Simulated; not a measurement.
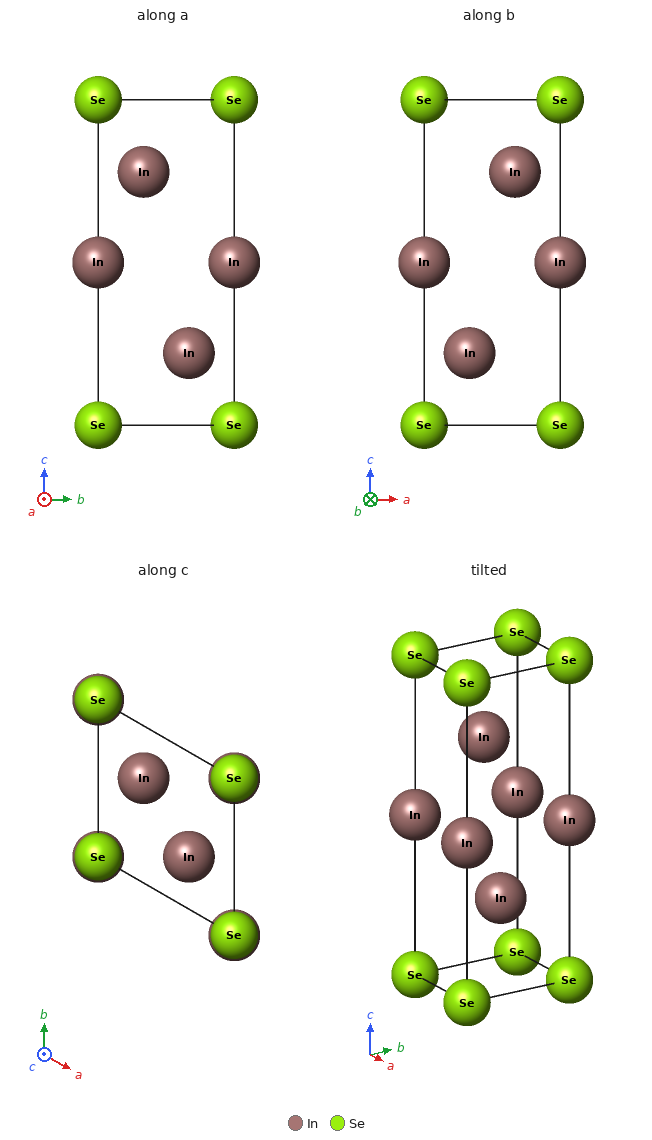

View along the a axis, along the b axis, along the c axis and slightly off an axis, drawn as a spheres-only model. The frame is the conventional unit cell; atoms at its boundary are shown with their periodic copies.

Lattice parameters: a = 4.000 Å, b = 4.000 Å, c = 8.285 Å, α = 90.00°, β = 90.00°, γ = 120.00°.

Put the structure into a table of Wyckoff sites, with free fractional coordinates to two decimals.

Answer. Space group P-3m1 (No. 164).
```csv
atom,site,x,y,z
In,1b,0.00,0.00,0.50
In,2d,0.3333,0.6667,0.22
Se,1a,0.00,0.00,0.00
```

The cell started as a structure type filled with these elements by a generator (whether the compound takes this form wasn't checked). It was relaxed with DFT PBE, scalar-relativistic, plane waves, PAW.

Run time: the PBE cell relaxation behind this (4 atoms in its input) needed 52 s of wall time on one thread of AMD EPYC 9R45 (Zen 5), with a peak memory of 0.62 GiB. The host was shared, so the time is rough. The program was a development build.
